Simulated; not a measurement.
# Electron bands of honeycomb SiC monolayer

Honeycomb SiC monolayer, a = 3.091 Å in the plane. The bands below were taken from a PBE calculation by the program (a plane-wave cutoff of 420 eV and 18 × 18 × 1 k-points). Zero is the top of the valence band.

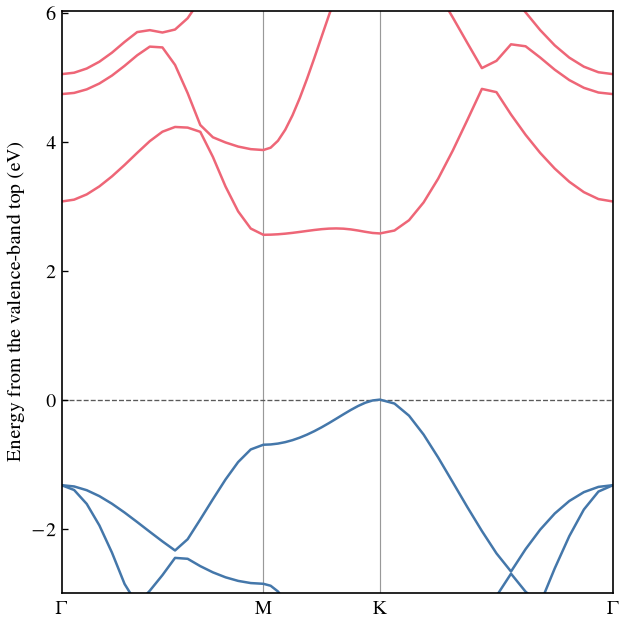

Along this path the valence-band top lies at K and the conduction-band bottom at M. That makes an indirect gap of 2.55 eV. Vertical transitions start at 2.58 eV, at K. PBE as a rule gives too small a gap, so the measured one is probably larger.

The run (SCF, bands and DOS, PBE-D3(BJ), SiC, 2 atoms, k-mesh 18×18×1, cutoff 420 eV) took 6.1 s on 2 threads of Arm Neoverse V1, shared host.
